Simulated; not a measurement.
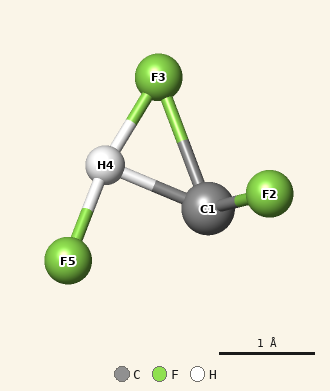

This is the input geometry for a constrained relaxation of CHF3. Style: ball-and-stick. Shown at a tilt.

The reaction that was planned forms C1–H4, C1–F5 and breaks H4–F5 (atoms numbered from 1 in input order).

Computed with RKS PBE0-D4/def2-SVP.

Input file:
```yaml
crystal:
  periodic: [false, false, false]
  atoms:
    - {symbol: C, position_ang: [-0.489500, -0.317500, -0.276800]}
    - {symbol: F, position_ang: [0.127900, -1.382000, 0.132300]}
    - {symbol: F, position_ang: [0.604800, 0.420100, -0.982800]}
    - {symbol: H, position_ang: [0.118500, 0.648900, 0.016500]}
    - {symbol: F, position_ang: [-0.361600, 0.630600, 1.110700]}
basis:
  gaussian: {orbitals: def2-SVP}
hamiltonian: {xc: pbe0, dispersion: d4}
relax: {f_tol: 0.08, max_steps: 120, escape_saddle: false, constraints: [{distance: [0, 3]}, {distance: [0, 4]}, {distance: [3, 4]}]}
```

Command:
```bash
dft run in.yaml --threads 2 --pin off --events-out ev --progress --plain --max-ram 4352MiB
```

Question: What does the optimiser find from here?

Answer: After 12 accepted moves (13 points after the start) the energy has fallen by 2.993 eV. The largest force component left free by the constraints goes from 1.3 to 0.071 eV/Å. The line search rejected the trial step at point 11 of the run, counted from 0. The atom that moves furthest after the best rigid fit is H4 (0.96 Å). Largest moves by element: H 0.96 Å, C 0.41 Å, F 0.39 Å. Some distances before and after: F3–H4 1.135 → 2.169 Å, C1–F3 1.497 → 1.289 Å, C1–F2 1.297 → 1.289 Å. Bond angles that change, for instance: F3–C1–H4 48.4° → 123.0°, F2–C1–H4 110.4° → 123.0°, F2–C1–F3 101.8° → 110.1°.

The structure at the end:

```xyz
5

C    -0.1152   -0.1592   -0.3277
F     0.0347   -1.3874    0.0326
F     0.8859    0.2176   -1.0465
H    -0.8158    0.5969    0.2444
F     0.0104    0.7322    1.0971
```

After the run, drawn alike:

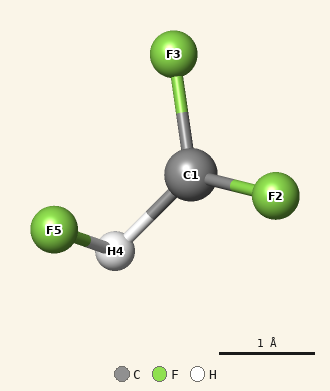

The PBE0-D4/def2-SVP run behind this (5 atoms in its input) needed 16 s of wall time on 2 threads (processor not recorded). The program was a development build.
